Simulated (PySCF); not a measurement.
## NMR shielding calculation of C5H4F2GeN (charge −1)

The run: NMR shielding calculation of C5H4F2GeN, charge −1. Method and program: GIAO PBE0/pcSseg-1 NMR shielding, non-relativistic, gas phase (PySCF 2.14.0).

The geometry comes from this level: GFN2-xTB. Figures and captions count atoms from 1; the log counts them from 0 in places.

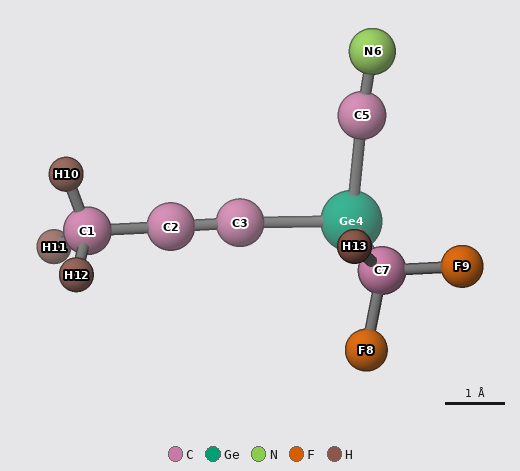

*The structure as given in the input (ball-and-stick view, seen at a tilt; atoms are numbered from 1 in the order of the input). Sticks mark near contacts.*

Bond lengths as drawn: C–C 1.21 to 1.46 Å, C–F 1.38 to 1.39 Å, C–Ge 1.98 to 2.10 Å, C–H 1.09 to 1.10 Å and C–N 1.15 Å.

**Input**
```
{"job": {"kind": "nmr", "xc": "PBE0", "basis": "pcSseg-1", "pop": false}, "charge": -1, "multiplicity": 1}
C      2.808210     0.304165    -0.793236
C      1.545663     0.191979    -0.070616
C      0.490489     0.103132     0.507413
Ge    -1.145390    -0.104075     1.596724
C     -1.851628     1.584099     0.818699
N     -2.293893     2.608519     0.522307
C     -2.047615    -1.159954     0.028163
F     -1.578555    -2.462580    -0.027152
F     -3.408188    -1.306717     0.238861
H      2.884892     1.280552    -1.278687
H      3.652806     0.190108    -0.107764
H      2.877818    -0.470896    -1.560930
H     -1.938996    -0.757847    -0.989019
```

The first line tells a small driver script what to run in PySCF; the rest is the geometry in Å.

Run on 1 CPU thread, shared host.

Run as:
```bash
OMP_NUM_THREADS=1 python <driver script> task.json out
```

**Log**
```
coarse grid: 58928 points
cycle   1  E = -2523.1946812861  dE =  1.560e-01  |g| = 1.116e+00  |ddm| = 4.026e+00
cycle   2  E = -2523.0198457576  dE =  1.748e-01  |g| = 1.441e+00  |ddm| = 1.885e+00
cycle   3  E = -2523.3347647976  dE = -3.149e-01  |g| = 3.325e-01  |ddm| = 1.251e+00
cycle   4  E = -2523.3548964780  dE = -2.013e-02  |g| = 1.367e-01  |ddm| = 2.721e-01
cycle   5  E = -2523.3584098866  dE = -3.513e-03  |g| = 3.814e-02  |ddm| = 1.004e-01
cycle   6  E = -2523.3586748381  dE = -2.650e-04  |g| = 1.312e-02  |ddm| = 3.353e-02
cycle   7  E = -2523.3587113955  dE = -3.656e-05  |g| = 4.998e-03  |ddm| = 1.381e-02
cycle   8  E = -2523.3587168969  dE = -5.501e-06  |g| = 8.485e-04  |ddm| = 4.477e-03
final grid: 124768 points
cycle   9  E = -2523.3586152923  dE =  5.653e-08  |g| = 1.154e-03  |ddm| = 2.373e-03
cycle  10  E = -2523.3586148290  dE =  4.633e-07  |g| = 1.885e-03  |ddm| = 2.514e-03
cycle  11  E = -2523.3586154982  dE = -6.692e-07  |g| = 3.452e-04  |ddm| = 1.526e-03
cycle  12  E = -2523.3586155240  dE = -2.576e-08  |g| = 3.986e-05  |ddm| = 2.679e-04
cycle  13  E = -2523.3586155243  dE = -2.956e-10  |g| = 1.725e-05  |ddm| = 4.310e-05
```

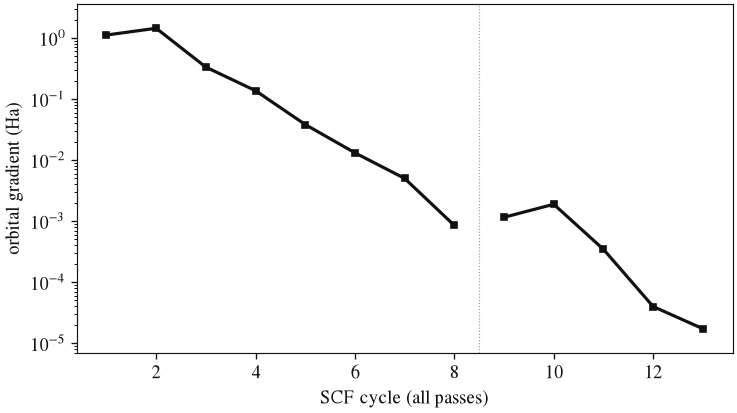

*Convergence of the self-consistent field: orbital gradient against the SCF cycle. The dotted line marks the change from a coarse to the final integration grid.*

The first 8 cycles use a coarse grid, the final grid takes over at cycle 9, and the field converges after 13 cycles in all.

```
converged SCF energy = -2523.3586155243

GIAO shielding tensors (ppm)
atom      isotropic    diamagn.    paramagn.     s11        s22        s33       span
  0 C      179.252     251.260     -72.008    171.380    172.059    194.316     22.935
  1 C       89.142     272.701    -183.559      1.038      3.930    262.457    261.420
  2 C       80.256     271.674    -191.417    -17.885    -13.638    272.292    290.177
  3 Ge    1705.609    2752.192   -1046.583   1604.618   1690.981   1821.229    216.611
  4 C       44.739     259.178    -214.439    -81.089    -75.631    290.936    372.025
  5 N      -70.036     341.955    -411.990   -254.364   -242.284    286.541    540.905
  6 C       39.684     246.340    -206.656     11.843     42.999     64.211     52.368
  7 F      307.466     475.347    -167.881    181.370    321.516    419.512    238.143
  8 F      303.192     471.780    -168.588    180.194    317.656    411.725    231.531
  9 H       29.742      30.005      -0.263     24.557     28.387     36.281     11.724
 10 H       29.823      27.837       1.986     24.560     28.306     36.602     12.042
 11 H       29.780      30.576      -0.796     24.518     28.568     36.254     11.736
 12 H       24.680      30.749      -6.068     23.676     24.340     26.025      2.349
```

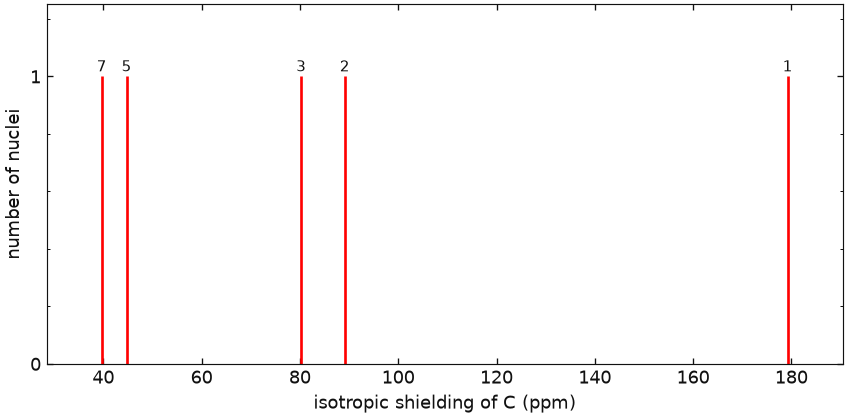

*Isotropic shieldings of the carbon nuclei in this fixed geometry, labelled by atom number; shielding grows to the right, so chemical shift grows to the left.*

The least shielded is C7 (39.7 ppm), the most shielded C1 (179.3 ppm).

**Results in brief**

```tsv
quantity	value
outcome	converged
total energy	−2523.358616 hartree
HOMO	−1.87 eV
LUMO	4.21 eV
isotropic shielding, C	39.7 to 179.3 ppm
isotropic shielding, Ge	1705.6 ppm
isotropic shielding, N	−70.0 ppm
isotropic shielding, F	303.2 to 307.5 ppm
isotropic shielding, H	24.7 to 29.8 ppm
wall time	44 s
peak memory	1 GiB
```

**Remarks**

Spin–orbit coupling is left out, which matters for the heavy atoms.

Hardware: one thread of Intel Xeon Platinum 8259CL. The machine was shared with other jobs.
